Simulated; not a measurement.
**AlP+ (quartet): inputs that go wrong**

1 input is run for AlP+ (quartet) as typed; the log has to tell whether the result can be used and what must change.

The runs use an electronic-structure code, Gaussian basis; the settings change from run to run.

11 further runs of the same task are left out: 5 for a known fault of the program, 2 that didn't finish, 4 set aside as unsound or not needed. Runs told in other sessions of the task aren't counted.

### 1 The system

The geometry is a PBE0/def2-TZVP stationary point (not a proven minimum) of the parent state, kept for this charge and spin.

2 atoms, charge 1, spin multiplicity 4.

Atoms are counted from 1 here; the program's logs count them from 0.

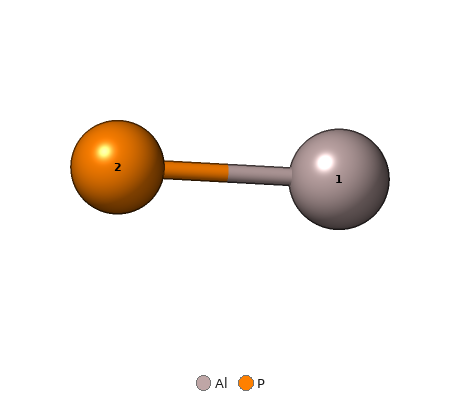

The structure; aluminium light grey, phosphorus orange; atoms are numbered from 1 in the order of the file.

### 2 Try 1

The input, in.yaml:

```yaml
crystal:
  periodic: [false, false, false]
  atoms:
    - {symbol: Al, position_ang: [0.000000, 0.000000, 0.000000]}
    - {symbol: P, position_ang: [0.000000, 0.000000, 2.380600]}
basis:
  gaussian: {orbitals: cc-pVDZ}
total_charge: 1
magnetization: {spin_polarized: false, initial_magnetization: 3}
hamiltonian: {xc: pbe0}
correlation: {method: sc_nevpt2, electrons: valence, active_space: {window: {electrons: 5, orbitals: 5}}}
```

Launch:

```sh
> dft run in.yaml --threads 1 --pin off --events-out ev --progress --plain --max-ram 2393MiB
```

What it wrote:

```text
Error: invalid value for `correlation.active_space`: it starts from restricted Hartree–Fock orbitals; set hamiltonian.xc: hf without magnetization.spin_polarized
```

Run time: 0.03 s. Hardware: 1 thread of Arm Neoverse V1, shared host.

**Diagnosis.** The run was refused. An active space is asked on a functional's orbitals. To mend it, start from Hartree-Fock.

### 3 Summary

| try | level | ended | cause | time |
| --- | --- | --- | --- | --- |
| 1 | NEVPT2(5,5)/cc-pVDZ | refused | an active space is asked on a functional's orbitals | 0.03 s |

1 refused.
